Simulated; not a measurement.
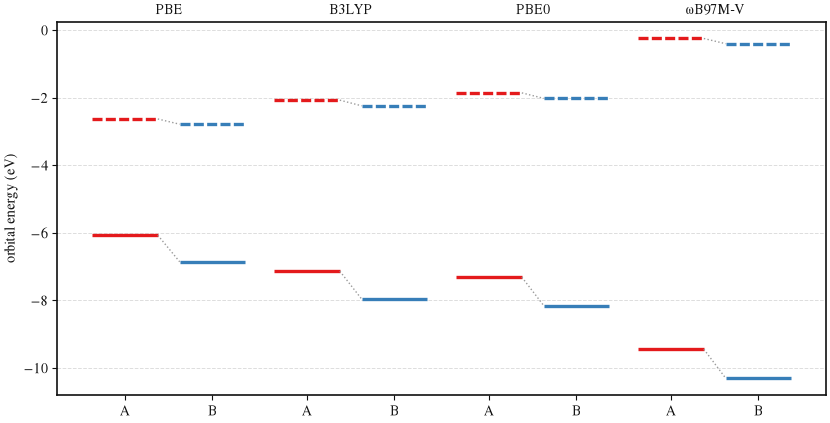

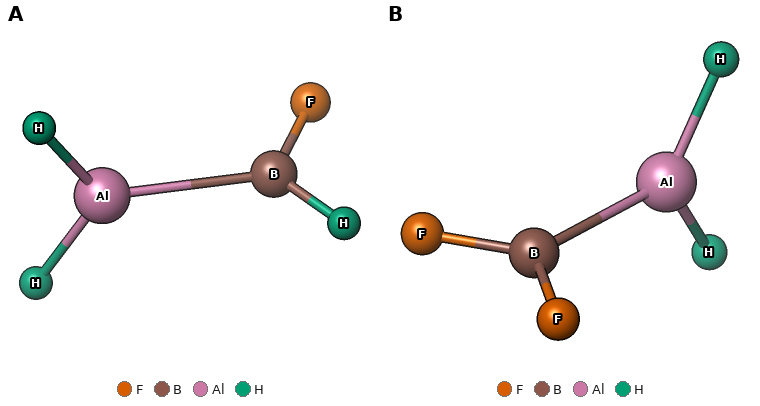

One change: A, AlBH₃F (SMILES F[BH][AlH2]), becomes B, AlBH₂F₂ (SMILES F[B](F)[AlH2]). H on B is replaced by F. HOMO (solid) and LUMO (dashed) computed in def2-TZVPP at PBE0-D4/def2-TZVP geometries, both minima by their frequencies, gas phase.

Q: What does the change do to HOMO and LUMO?

A: PBE: the HOMO falls by 0.79 eV, the LUMO falls by 0.16 eV, and the separation goes from 3.44 to 4.07 eV. B3LYP: the HOMO falls by 0.83 eV, the LUMO falls by 0.17 eV, and the separation goes from 5.06 to 5.72 eV. PBE0: the HOMO falls by 0.84 eV, the LUMO falls by 0.16 eV, and the separation goes from 5.46 to 6.13 eV. ωB97M-V: the HOMO falls by 0.86 eV, the LUMO falls by 0.15 eV, and the separation goes from 9.20 to 9.90 eV.

Q: Do the functionals agree on the effect?

A: They agree on the direction for both levels; the HOMO shift lies between −0.86 and −0.79 eV and the LUMO shift between −0.17 and −0.15 eV, while the separations themselves differ by up to 5.8 eV between functionals.
